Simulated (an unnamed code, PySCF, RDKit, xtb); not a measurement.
# Which structure has the formula C2H5ClGe?

Task: start from the formula C2H5ClGe, draw up candidate structures, narrow them down in stages, and characterise the one that lies lowest at 298.15 K.

The funnel: GFN2-xTB relaxations, single points with a density functional, relaxations at PBE0-D3(BJ)/def2-SVP, harmonic vibrations, and a last energy at a higher level. All values are calculated.

7 further runs of the same task are left out: 7 set aside as unsound or not needed.

## (1) Possible bonding patterns

All bonding patterns within simple valence rules are listed by program: one Lewis structure each, at most two rings and one unusual centre or charged pair. O–O, O–halogen and N–halogen bonds and N–N–N chains are not drawn. That gives 38 candidates.

c009 ClC[C][GeH3]; c047 C=[C](Cl)[GeH3]; c125 C[C](Cl)=[GeH2]; c136 Cl/C=[CH]\[GeH3]; c145 ClC[CH2][GeH] (triplet); c311 [CH2]=[Ge@H-]([CH2+])[Cl]; c323 C[CH2][Ge][Cl]; c328 ClC[CH]=[GeH2]; c347 [Cl][GeH]1[CH2][CH2]1; c362 [CH2]=[Ge]([CH3])[Cl]; c364 ClC[CH2][GeH]; c372 C[CH2][Ge][Cl] (triplet); c378 C[C@H](Cl)[GeH] (triplet); c381 [CH3][GeH2][C]Cl (triplet); c398 [CH][GeH2][CH2]Cl (triplet); c405 ClC[C][GeH3] (triplet); c409 C/[CH]=[GeH]/[Cl]; c462 Cl[C][CH2][GeH3] (triplet); c486 [CH3][GeH2][C]Cl; c502 [CH3]/[GeH]=[CH]\Cl; c594 [CH+]=[Ge@H-]([CH3])[Cl]; c638 C[C][GeH2][Cl]; c641 [CH][C@H](Cl)[GeH3]; c661 [CH3][Ge][CH2]Cl; c686 [CH][CH2][GeH2][Cl] (triplet); c688 [CH3][Ge][CH2]Cl (triplet); c729 C=[CH][GeH2][Cl]; c731 C[C][GeH2][Cl] (triplet); c734 [CH][GeH2][CH2]Cl; c744 Cl/C=[CH]/[GeH3]; c785 [CH][C@H](Cl)[GeH3] (triplet); c799 [CH3]/[GeH]=[CH]/Cl; c864 [CH2]=[GeH][CH2]Cl; c877 Cl[C][CH2][GeH3]; c894 [CH][CH2][GeH2][Cl]; c924 C[C@H](Cl)[GeH]; c985 C/[CH]=[GeH]\[Cl]; c992 Cl[C@@H]1[CH2][GeH2]1.

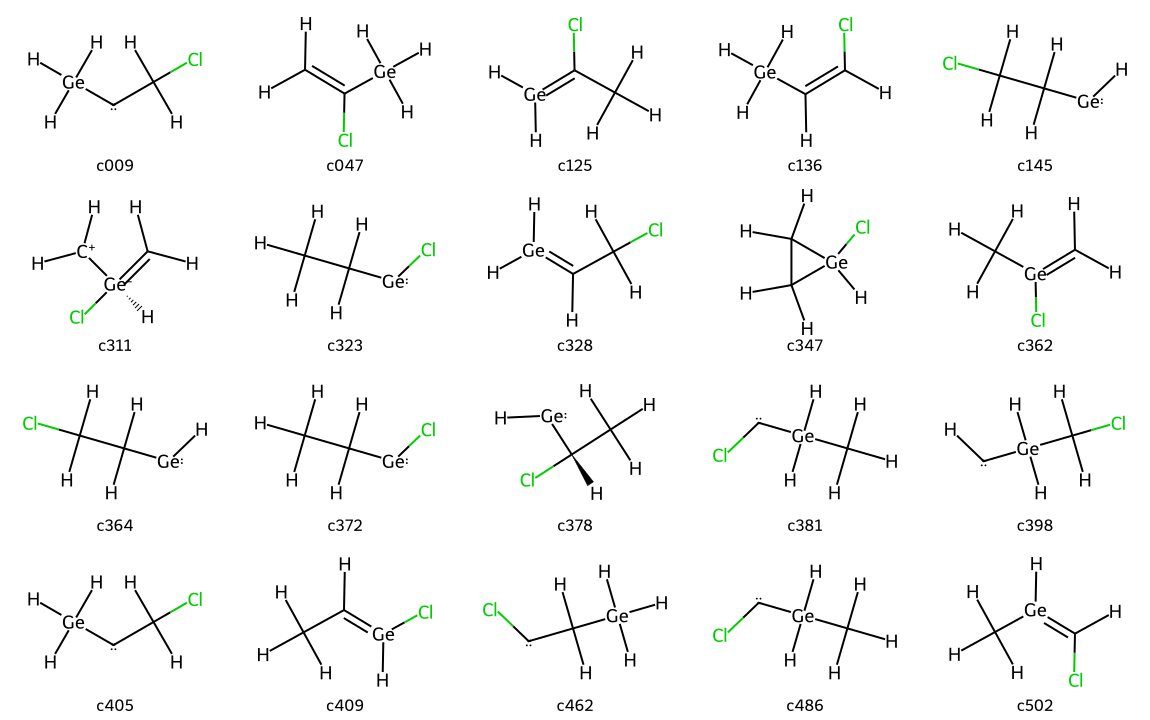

Structural formulas of the candidates (the first 20).

Candidates are built by distance geometry, with a force field where one applies, in up to four conformers (letters a to d). 16 starts with atoms placed at random are added, to find patterns that the rules miss.

## (2) Search with GFN2-xTB

All 76 starts are relaxed the same way. One of them, c729a (enumerated, embedded by distance geometry and UFF), in full:

File start.xyz:

```xyz
9
c729a
C     -2.670460     1.389796     0.193597
C     -1.352587     1.300231     0.208583
Cl    -0.995228    -0.921289    -2.247402
Ge    -0.516906    -0.411342    -0.173977
H     -3.134847     2.385199     0.437657
H     -3.315885     0.630176    -0.159803
H     -0.761127     2.079951     0.551850
H     -1.097360    -1.514054     0.687670
H      0.999666    -0.289758    -0.022969
```

Started as:

```bash
$ xtb start.xyz --gfn 2 --opt
```

The log of the run, cut to the lines that bear on the results:

```text
* xtb version 6.7.1
[...]
          :  # basis functions                  33          :
[...]
          :  # electrons                        24          :
[...]
          :  Hamiltonian                  GFN2-xTB          :
[...]
          :  net charge                          0          :
          :  unpaired electrons                  0          :
[...]
   *** convergence criteria satisfied after 13 iterations ***
[...]
   *** GEOMETRY OPTIMIZATION CONVERGED AFTER 8 ITERATIONS ***
[...]
   *** convergence criteria satisfied after 3 iterations ***
[...]
         ::                     SUMMARY                     ::
         :::::::::::::::::::::::::::::::::::::::::::::::::::::
         :: total energy             -13.304374354776 Eh    ::
         :: gradient norm              0.000855856448 Eh/a0 ::
         :: HOMO-LUMO gap              4.613698358446 eV    ::
         ::.................................................::
         :: SCC energy               -13.431695997465 Eh    ::
         :: -> isotropic ES           -0.000563578886 Eh    ::
         :: -> anisotropic ES          0.001181628961 Eh    ::
         :: -> anisotropic XC          0.006911499199 Eh    ::
         :: -> dispersion             -0.005462003499 Eh    ::
         :: repulsion energy           0.127321642688 Eh    ::
         :: add. restraining           0.000000000000 Eh    ::
         :: total charge               0.000000000000 e     ::
         :::::::::::::::::::::::::::::::::::::::::::::::::::::
[...]
        12        2.0000           -0.4131066             -11.2412 (HOMO)
        13                         -0.2435564              -6.6275 (LUMO)
[...]
     #   Z          covCN         q      C6AA      α(0)
     1   6          2.854    -0.067    29.659     8.926
     2   6          2.794    -0.072    29.772     8.938
     3  17          0.817    -0.165   104.232    15.618
     4  32          3.597     0.182   168.752    23.357
     5   1          0.926     0.048     2.351     2.398
     6   1          0.926     0.052     2.292     2.368
     7   1          0.925     0.048     2.349     2.396
     8   1          0.935    -0.012     3.272     2.828
     9   1          0.935    -0.013     3.298     2.839
[...]
     #   Z sym  total        # sym  WBO       # sym  WBO       # sym  WBO
 ---------------------------------------------------------------------------
     1   6      3.991 --     2      1.981     6      0.970     5      0.970
     2   6      3.984 --     1      1.981     7      0.958     4      0.874
     3  17      1.344 --     4      1.191
     4  32      3.803 --     3      1.191     2      0.874     9      0.827
                             8      0.824
     5   1      0.998 --     1      0.970
     6   1      0.997 --     1      0.970
     7   1      0.998 --     2      0.958
     8   1      1.000 --     4      0.824
     9   1      1.000 --     4      0.827
 ---------------------------------------------------------------------------
[...]
molecular dipole:
                 x           y           z       tot (Debye)
 q only:       -0.048       0.298       0.626
   full:       -0.130       0.417       0.603       1.894
molecular quadrupole (traceless):
[...]
          | TOTAL ENERGY              -13.304374354776 Eh   |
          | GRADIENT NORM               0.000855856448 Eh/α |
          | HOMO-LUMO GAP               4.613698358446 eV   |
           -------------------------------------------------
[...]
```

## (3) What the search left

71 of the 76 relaxations converged; 10 ended on a minimum already found. 61 distinct structures remain, the lowest 22 here:

```tsv
label	start	SMILES after	spin	energy (kcal/mol)	note
c323b	drawn	C[CH2][Ge][Cl]	singlet	0.0	
c323a	drawn and random	C[CH2][Ge][Cl]	singlet	0.1	
c347a	drawn	[CH2][CH2].[Cl][GeH] ‡	singlet	24.7	fell apart
c734a	drawn	C=[CH][GeH2][Cl]	singlet	37.6	bonds changed
c894b	drawn	C=[CH][GeH2][Cl]	singlet	37.7	bonds changed
c492	random and drawn	[CH3][CH]1[Cl][GeH]1 ‡	singlet	38.2	
c729a	drawn	C=[CH][GeH2][Cl]	singlet	38.3	
c729b	drawn	C=[CH][GeH2][Cl]	singlet	38.3	
c364c	drawn	[CH2]1[CH2][GeH][Cl]1 ‡	singlet	39.6	bonds changed
c661a	drawn and random	[CH3][Ge]1[CH2][Cl]1 ‡	singlet	43.3	bonds changed
c364a	drawn	ClC[CH2][GeH]	singlet	48.8	
c661b	drawn	[CH3][Ge][CH2]Cl	singlet	48.9	
c311a	drawn	[Cl][GeH]1[CH2][CH2]1	singlet	55.2	bonds changed
c136a	drawn	Cl/C=[CH]\[GeH3]	singlet	64.1	
c877b	drawn	C=[C](Cl)[GeH3]	singlet	65.0	bonds changed
c641a	drawn	Cl/C=[CH]/[GeH3]	singlet	66.2	bonds changed
c877a	drawn	C=[C](Cl)[GeH3]	singlet	66.2	bonds changed
c744a	drawn	Cl/C=[CH]/[GeH3]	singlet	66.9	
c372a	drawn	C[CH2][Ge][Cl]	triplet	69.2	
c863	random	[CH2][CH][GeH][ClH] ‡	singlet	69.5	
c372b	drawn	C[CH2][Ge][Cl]	triplet	70.0	
c502a	drawn	[CH4].[CH]1[Cl][Ge]1 ‡	singlet	71.1	fell apart
```

‡ marks the bonded skeleton alone, with all bonds drawn single: no Lewis structure was assigned that passes a check against the bond lengths.

GFN2-xTB has no spin polarisation, so it can't rank spin states and is rough for open shells.

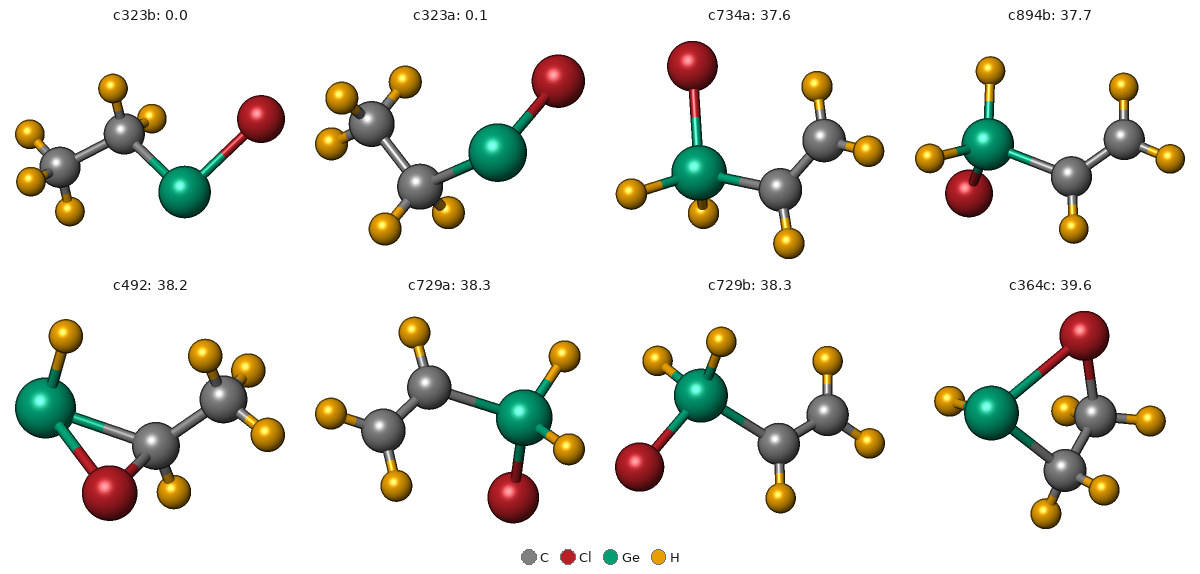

The 8 lowest minima that did not fall apart, with their GFN2-xTB energies in kcal/mol.

## (4) Single points on the low minima

A choice of the minima (the low ones first, few conformers of a pattern, up to a cap) and the lowest that fell apart get a single point at r2SCAN-D4/def2-SVP on the tight-binding geometry, and one at HF/STO-3G for comparison. The lowest singlets are also tried as triplets at the same geometry (label ending in t). Within 40 kcal/mol but not screened, among others: c729a, c729b. The first, c323b:

File input.yaml:

```yaml
crystal:
  periodic: [false, false, false]
  atoms:
    - {symbol: C, position_ang: [-1.268982, 1.680081, 0.085407]}
    - {symbol: C, position_ang: [-0.924900, 0.300710, 0.647515]}
    - {symbol: Cl, position_ang: [-1.234019, -2.770712, 1.161965]}
    - {symbol: Ge, position_ang: [-2.208675, -1.195921, 0.058068]}
    - {symbol: H, position_ang: [-1.242078, 1.672113, -1.003527]}
    - {symbol: H, position_ang: [-2.267470, 1.985703, 0.396471]}
    - {symbol: H, position_ang: [-0.562817, 2.433724, 0.434022]}
    - {symbol: H, position_ang: [-0.917582, 0.343341, 1.742460]}
    - {symbol: H, position_ang: [0.092269, 0.026550, 0.346245]}
basis:
  gaussian: {orbitals: def2-SVP}
hamiltonian: {xc: {name: r2SCAN}, dispersion: d4}
scf: {lower_state_search: "off"}
```

Started as:

```bash
$ dft run input.yaml --threads 2 --pin off --max-ram 4350MiB --events-out events.jsonl --progress --plain --runs-dir runs
```

The log of the run, cut to the lines that bear on the results:

```text
Warning: RAYON_NUM_THREADS=2 ignored (pool sized by the plan → 2); use --threads N
Functional definition: r2SCAN
  name "r2SCAN"
[...]
1152 factors; their error is unknown
[...]
mean field -71182.20505721 eV, -2615.8977868210 hartree, gradient 7.5e-6 eV, S^2 0.000000; 0 other end points of the search recorded, 0 dependent functions left out
reference -71182.20506636 eV, -2615.8977871572 hartree; 33, 33 occupied and 70, 70 virtual orbitals, 1152 factors
Total energy: -71182.25150835 eV, -2615.8994938688 hartree
Checks for a lower state left out: stability, starts, cluster_reference, orbital_swaps, neighbouring_geometries, increment
```

Run time: 3.3 s. Hardware: 2 threads of Arm Neoverse N1, shared host.

Relative energies in kcal/mol, each column from its lowest structure that stays in one piece:

```tsv
label	SMILES	spin	GFN2-xTB	HF/STO-3G	r2SCAN-D4/def2-SVP
c323a	C[CH2][Ge][Cl]	singlet	0.1	0.4	0.0
c323b	C[CH2][Ge][Cl]	singlet	0.0	0.0	0.1
c734a	C=[CH][GeH2][Cl]	singlet	37.6	4.4	10.1
c894b	C=[CH][GeH2][Cl]	singlet	37.7	4.0	10.6
c347a	[CH2][CH2].[Cl][GeH] ‡	singlet	24.7	61.3	23.8
c323at	C[CH2][Ge][Cl]	triplet	–	–	37.1
c492	[CH3][CH]1[Cl][GeH]1 ‡	singlet	38.2	57.6	40.1
c364c	[CH2]1[CH2][GeH][Cl]1 ‡	singlet	39.6	58.3	42.2
c734at	C=[CH][GeH2][Cl]	triplet	–	–	106.4
```

‡ marks the bonded skeleton alone, with all bonds drawn single: no Lewis structure was assigned that passes a check against the bond lengths.

Measured from c323a, GFN2-xTB misplaces c734a by 27 kcal/mol against r2SCAN-D4/def2-SVP, so minima dropped on its energies alone could hide the lowest isomer.

## (5) Relaxing the best candidates

4 candidates are relaxed at PBE0-D3(BJ)/def2-SVP (chosen among the lowest in one piece). The first, c323a:

File input.yaml:

```yaml
crystal:
  periodic: [false, false, false]
  atoms:
    - symbol: C
      position_ang: [-0.308734, 1.281604, -0.145870]
    - symbol: C
      position_ang: [1.075820, 1.757554, 0.295441]
    - symbol: Cl
      position_ang: [2.277802, 0.965118, -2.517704]
    - symbol: Ge
      position_ang: [2.138078, 2.676565, -1.213897]
    - symbol: H
      position_ang: [-0.913266, 2.121760, -0.490047]
    - symbol: H
      position_ang: [-0.839379, 0.796769, 0.673424]
    - symbol: H
      position_ang: [-0.222919, 0.568429, -0.964392]
    - symbol: H
      position_ang: [1.653588, 0.901545, 0.660138]
    - symbol: H
      position_ang: [0.968590, 2.448163, 1.138095]
basis:
  gaussian:
    orbitals: def2-SVP
hamiltonian:
  xc: pbe0
  dispersion: d3bj
scf:
  lower_state_search: off
relax:
  f_tol: 0.003
```

Started as:

```bash
$ dft run input.yaml --threads 2 --pin off --max-ram 4350MiB --events-out events.jsonl --progress --plain --runs-dir runs
```

The log of the run, cut to the lines that bear on the results:

```text
Warning: RAYON_NUM_THREADS=2 ignored (pool sized by the plan → 2); use --threads N
[...]
Functional definition: PBE0
  name "PBE0"
[...]
1107 factors; integrals over basis functions are off by at most 2.6e-4 eV
[...]
mean field -71170.69833190 eV, -2615.4749224652 hartree, gradient 6.3e-6 eV, S^2 0.000000; 0 other end points of the search recorded, 0 dependent functions left out
[...]
reference -71170.69835604 eV, -2615.4749233524 hartree; 33, 33 occupied and 70, 70 virtual orbitals, 1107 factors
relax step   1: F+E_penalty+E_count = -71170.88965723 eV  Δ(F+E_penalty+E_count) = +0.000e0 eV  max|allowed force component| = 1.042e0 eV/Å  Δτ_max = 0.0000 Å  (15 SCF iters, accepted)
[...]
relax step  10: F+E_penalty+E_count = -71170.96025302 eV  Δ(F+E_penalty+E_count) = +4.702e-3 eV  max|allowed force component| = 3.513e-1 eV/Å  Δτ_max = 0.1954 Å  (20 SCF iters, rejected (line search))
[...]
Atom 0 at    -0.226125     1.165734    -0.174181 Å, force    -0.000255    -0.000115     0.000102 eV/Å
Atom 1 at     1.088831     1.730453     0.332381 Å, force    -0.000454     0.000361    -0.001350 eV/Å
Atom 2 at     1.603241     1.659616    -2.827958 Å, force     0.000234     0.000163     0.000881 eV/Å
Atom 3 at     2.570689     2.199208    -0.918773 Å, force    -0.000379    -0.000204    -0.000583 eV/Å
Atom 4 at    -0.717143     1.857996    -0.874276 Å, force     0.000450    -0.000621     0.000331 eV/Å
Atom 5 at    -0.928402     0.965640     0.651262 Å, force     0.000427     0.000196    -0.000619 eV/Å
Atom 6 at    -0.073939     0.224231    -0.722770 Å, force    -0.000225     0.000702     0.000379 eV/Å
Atom 7 at     1.574642     1.048651     1.060184 Å, force     0.000332    -0.000381     0.000507 eV/Å
Atom 8 at     0.937786     2.665977     0.909318 Å, force    -0.000131    -0.000101     0.000353 eV/Å
Dipole moment:    -0.003693     0.036810     0.446400 e Å
Checks for a lower state left out: stability, starts, cluster_reference, orbital_swaps, neighbouring_geometries, increment
```

It took 2.2 min on 2 threads of Arm Neoverse N1, shared host.

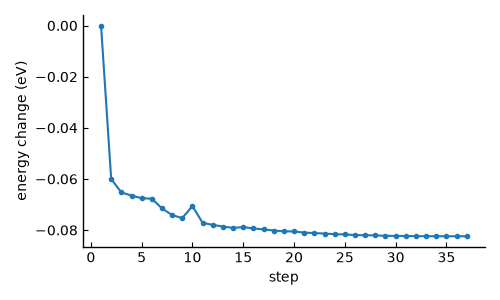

Energy along the run, all evaluated steps.

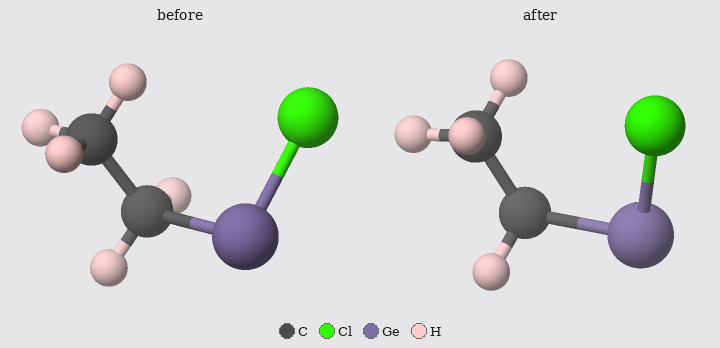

Before and after, at one scale.

After the run. Bond lengths: C1–C2 1.518 Å, C2–Ge4 1.995 Å, Cl3–Ge4 2.207 Å, C1–H5 1.100 Å, C1–H6 1.102 Å, C1–H7 1.100 Å, C2–H8 1.109 Å, C2–H9 1.109 Å. Some angles: C1–C2–Ge4 121.4°, C2–Ge4–Cl3 99.2°, C1–C2–H8 111.7°, C1–C2–H9 111.7°, Ge4–C2–H8 103.3°, Ge4–C2–H9 103.2°, C2–C1–H5 111.4°, C2–C1–H6 111.7°, C2–C1–H7 111.4°, H8–C2–H9 103.7°.

## (6) Ranking at PBE0-D3(BJ)/def2-SVP

```tsv
label	spin	r2SCAN-D4/def2-SVP (kcal/mol)	PBE0-D3(BJ)/def2-SVP, relaxed (kcal/mol)	time
c323a	singlet	0.0	0.0	2.2 min
c323b	singlet	0.1	0.5	27 s
c734a	singlet	10.1	11.9	28 s
c894b	singlet	10.6	12.5	37 s
```

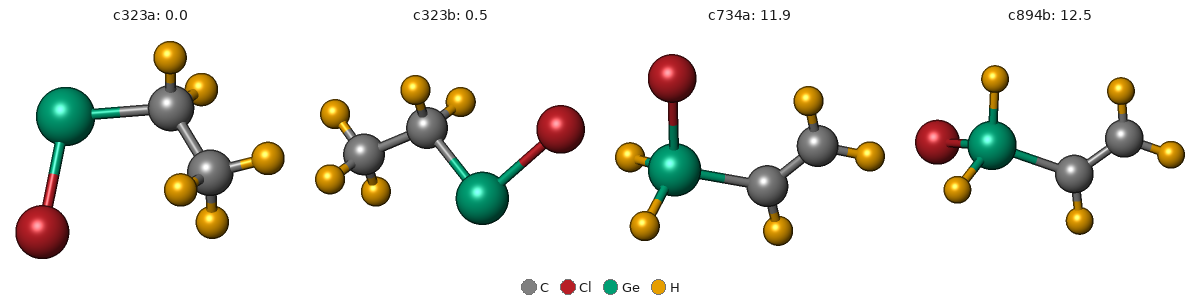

The relaxed structures, with energies at PBE0-D3(BJ)/def2-SVP in kcal/mol.

## (7) Vibrations and thermal terms

The lowest few in one piece go on as finalists (c894b drops out). Harmonic vibrations at PBE0-D3(BJ)/def2-SVP test each finalist and give the zero-point energy and the thermal terms. The first, c323a:

File input.yaml:

```yaml
crystal:
  periodic: [false, false, false]
  atoms:
    - {symbol: C, position_ang: [-0.226125, 1.165734, -0.174181]}
    - {symbol: C, position_ang: [1.088831, 1.730453, 0.332381]}
    - {symbol: Cl, position_ang: [1.603241, 1.659616, -2.827958]}
    - {symbol: Ge, position_ang: [2.570689, 2.199208, -0.918773]}
    - {symbol: H, position_ang: [-0.717143, 1.857996, -0.874276]}
    - {symbol: H, position_ang: [-0.928402, 0.965640, 0.651262]}
    - {symbol: H, position_ang: [-0.073939, 0.224231, -0.722770]}
    - {symbol: H, position_ang: [1.574642, 1.048651, 1.060184]}
    - {symbol: H, position_ang: [0.937786, 2.665977, 0.909318]}
basis:
  gaussian:
    orbitals: def2-SVP
phonons: {}
scf:
  lower_state_search: "off"
hamiltonian:
  xc: {name: PBE0}
  dispersion: d3bj
```

Started as:

```bash
$ dft run input.yaml --threads 2 --pin off --max-ram 4350MiB --events-out events.jsonl --progress --plain --runs-dir runs
```

The log of the run, cut to the lines that bear on the results:

```text
Warning: RAYON_NUM_THREADS=2 ignored (pool sized by the plan → 2); use --threads N
[... 2 set-up lines as earlier in the session ...]
[...]
1110 factors; integrals over basis functions are off by at most 2.8e-4 eV
[...]
mean field -71170.77955452 eV, -2615.4779073414 hartree, gradient 5.3e-6 eV, S^2 0.000000; 0 other end points of the search recorded, 0 dependent functions left out
[...]
reference -71170.77957890 eV, -2615.4779082377 hartree; 33, 33 occupied and 70, 70 virtual orbitals, 1110 factors
[...]
1110 factors; integrals over basis functions are off by at most 2.8e-4 eV
mean field -71170.77938433 eV, -2615.4779010873 hartree, gradient 1.5e-6 eV, S^2 0.000000; 0 other end points of the search recorded, 0 dependent functions left out
[...]
reference -71170.77940871 eV, -2615.4779019832 hartree; 33, 33 occupied and 70, 70 virtual orbitals, 1110 factors
[...]
Atom 2 at     1.603241     1.659616    -2.827958 Å, force     0.000230     0.000016     0.000484 eV/Å
Atom 3 at     2.570689     2.199208    -0.918773 Å, force    -0.000503    -0.000032    -0.000257 eV/Å
Atom 4 at    -0.717143     1.857996    -0.874276 Å, force     0.000588    -0.000556     0.000383 eV/Å
Atom 5 at    -0.928402     0.965640     0.651262 Å, force     0.000431     0.000206    -0.000614 eV/Å
Atom 6 at    -0.073939     0.224231    -0.722770 Å, force    -0.000249     0.000726     0.000411 eV/Å
Atom 7 at     1.574642     1.048651     1.060184 Å, force     0.000375    -0.000352     0.000456 eV/Å
Atom 8 at     0.937786     2.665977     0.909318 Å, force    -0.000100    -0.000112     0.000344 eV/Å
Dipole moment:    -0.003694     0.036810     0.446403 e Å
Vibrations: 24.85 154.18 205.25 309.51 395.28 506.79 531.02 910.30 957.20 1072.44 1221.93 1231.78 1387.98 1410.34 1460.96 1470.03 3007.20 3050.65 3055.11 3143.17 3159.16 cm⁻¹, zero-point energy 1.777011 eV
Checks for a lower state left out: stability, starts, cluster_reference, orbital_swaps, neighbouring_geometries, increment
```

Wall time 2.7 min (2 threads of Arm Neoverse N1, shared host).

## (8) Zero-point energy and free-energy terms

At 298.15 K and 1 atm, ideal gas, rigid rotor and harmonic oscillator:

```tsv
label	SMILES	spin	point group	lowest mode (cm⁻¹)	zero-point (kcal/mol)	G − E (kcal/mol)
c323a	C[CH2][Ge][Cl]	singlet	Cs	25	41.0	20.8
c323b	C[CH2][Ge][Cl]	singlet	Cs	46	40.9	20.9
c734a	C=[CH][GeH2][Cl]	singlet	Cs	104	37.5	18.3
```

## (9) The final energy

Each finalist gets a single point at CCSD(T)/def2-SVP + MP2/def2-TZVPP - MP2/def2-SVP.

c323a, CCSD(T)/def2-SVP:

Edit input.yaml of step 7 so:

```diff
@@ -15,7 +15,6 @@
     orbitals: def2-SVP
-phonons: {}
-scf:
-  lower_state_search: "off"
-hamiltonian:
-  xc: {name: PBE0}
-  dispersion: d3bj
+magnetization:
+  spin_polarized: false
+correlation:
+  method: ccsd_t
+  frozen_orbitals: {H: 0, Cl: 5, C: 1, Ge: 9}
```

Started as:

```bash
$ dft run input.yaml --threads 2 --pin off --max-ram 4350MiB --events-out events.jsonl --progress --plain --runs-dir runs
```

The log of the run, cut to the lines that bear on the results:

```text
Warning: RAYON_NUM_THREADS=2 ignored (pool sized by the plan → 2); use --threads N
Functional definition: HF
  name "HF"
[...]
1029 factors; integrals over basis functions are off by at most 9.1e-4 eV
[...]
mean field -71105.37974682 eV, -2613.0745087380 hartree, gradient 2.8e-6 eV, S^2 0.000000; 0 other end points of the search recorded, 0 dependent functions left out
16 core orbitals not correlated: weight in the atoms' cores, before any rotation towards them, 1.000 or more for the frozen orbitals, at most 0.000 for the correlated occupied ones
reference -71105.37974682 eV, -2613.0745087380 hartree; 17, 17 occupied and 70, 70 virtual orbitals, 1029 factors
second order -17.13147979 eV of doubles, -0.00000000 eV of singles
cycle   1  -17.67589013 eV  change   -5.4e-1 eV  update   9.7e-2
[...]
cycle   9  -18.25615696 eV  change    6.9e-6 eV  update   2.4e-5
perturbative correction -0.54142493 eV, -0.0198969994 hartree
Total energy: -71124.17732871 eV, -2613.7653071312 hartree
```

It took 14 s on 2 threads of Arm Neoverse N1, shared host.

[end of part 1 of 2]
